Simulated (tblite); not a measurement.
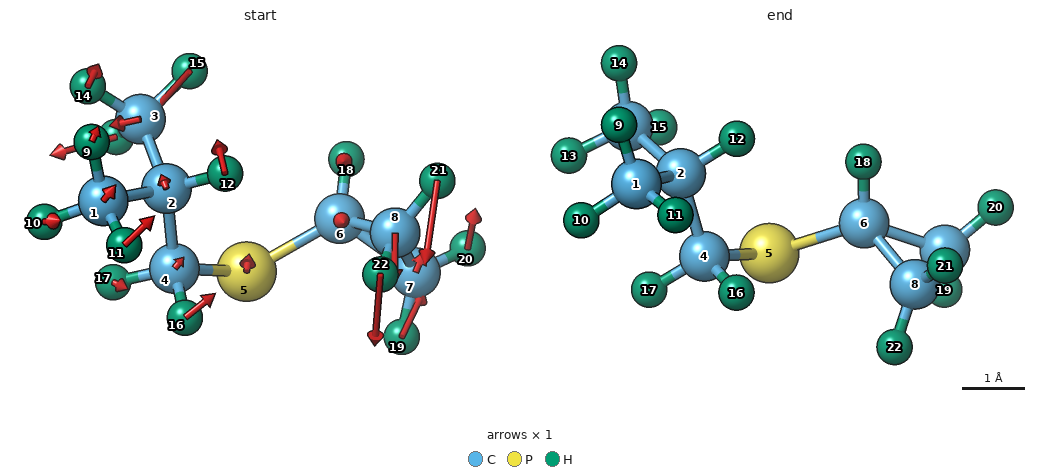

The structure of C7H14P (charge −1) before (left) and after (right) a relaxation, at one scale. The red arrows give the displacements, at their true length.

Style: ball-and-stick. Shown at a tilt.

The calculation used tblite 0.8.0, GFN2-xTB geometry optimisation, gas phase. 

**What changed between the two?**

The atom that moves furthest after the best rigid fit is H15 (1.70 Å). Largest moves by element: H 1.70 Å, C 0.84 Å, P 0.38 Å. Near-neighbour distances that change, for instance: C4–P5 1.776 → 1.876 Å, P5–C6 1.774 → 1.847 Å, C3–H14 1.133 → 1.091 Å, C6–C7 1.537 → 1.496 Å. Bond angles that change, for instance: C4–P5–C6 116.7° → 95.6°, P5–C6–C7 113.3° → 119.7°, H14–C3–H15 103.6° → 109.7°. Among other motions, torsion angles change about C2–C3 by about 55°, C4–P5 by about 35°, P5–C6 by about 30°. After 169 geometry steps the energy has fallen by 1.114 eV. The run took 1.3 s on 1 thread of Arm Neoverse V1 (shared host).
